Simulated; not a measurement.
System: Pu⁵⁵⁺ (Z = 94, 39 electrons), configuration [Kr] 4d3 (high spin). Level of theory: scalar-relativistic Kohn-Sham, SCAN, spin-polarised, spherical densities, finite nucleus. Computed with the in-house radial solver.

Wanted: the electron density ρ(r) on a logarithmic scale.

The density falls from 3.0×10⁶ electrons/bohr³ at the inner end (r = 0.00053 bohr) to 0.001 at r = 0.813 bohr, a common measure of the size of an atom or ion. The steps in the slope mark the shells; the radial density has its minima at 0.017, 0.074 and 0.24 bohr.

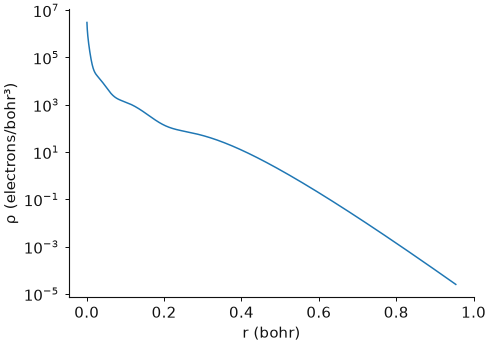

The run behind this took 0.14 s of wall time on one thread (processor not recorded).
